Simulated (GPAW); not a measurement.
# Polarising 1T-NbSSe monolayer with a field along the normal

The dipole of the cell at several fields, atoms fixed. What does the strongest field give, and what length does the slope stand for?

**Method.** GPAW 26.7.0, plane waves (400 eV), PAW setups, PBE, 9×9 mesh, a dipole layer in the vacuum; geometry relaxed without an applied field with GPAW. The cell's area is 10.19 Å², and e/ε0 = 180.95 V Å.

Results, with one row withheld:

| field (V/Å) | dipole (e Å) |
| --- | --- |
| −0.2 | −0.0814 |
| −0.1 | −0.0518 |
| −0.05 | −0.0371 |
| 0.05 | −0.0075 |
| 0.1 | 0.0073 |
| 0.2 | 0.0370 |
| 0.3 | ? |

**Question.** What is the dipole at 0.3 V/Å?

A: A line through the 6 points has the slope α = 0.296 e Å per V/Å and the intercept p₀ = −0.0222 e Å (r.m.s. residual 4.8e−05). At 0.3 V/Å it gives p = −0.0222 + 0.296 × 0.3 = 0.0665 e Å; the run gives 0.0666 e Å, so the response stays linear to 0.1 % of the induced part. Dividing by ε0 and the area: α/(ε0 A) = 0.296 × 180.95 / 10.19 = 5.25 Å, against 3.20 Å between the outer nuclei.

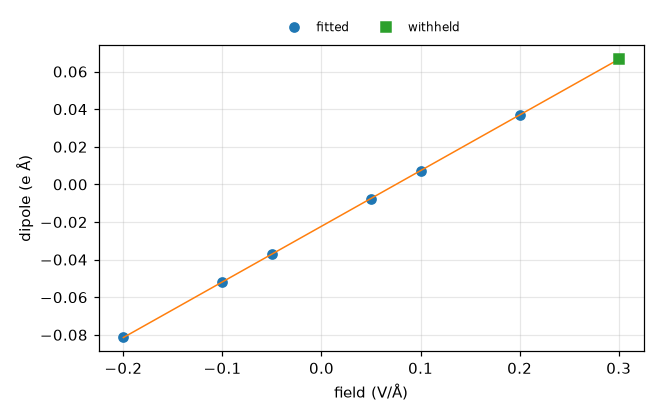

The line and the withheld run.

**Limits.** This is the electronic response alone; ions that move would add to it in polar layers. No run was spin-polarised, so magnetic states weren't tested. Layers with unlike faces were relaxed with their cell in a fully periodic cell without the dipole layer, so their atoms felt a small spurious field.

Measured cost of this study's runs, whether or not they are used above (GPAW, PBE, NbSeS, 3 atoms, k-mesh 9×9), all on 1 thread of Arm Neoverse V2, shared host:

| run | cutoff | runs | wall time |
| --- | --- | --- | --- |
| relaxation | 600 eV | 1 | 3.2 min |
| whole script | 400 eV | 8 | 12 to 37 s each |
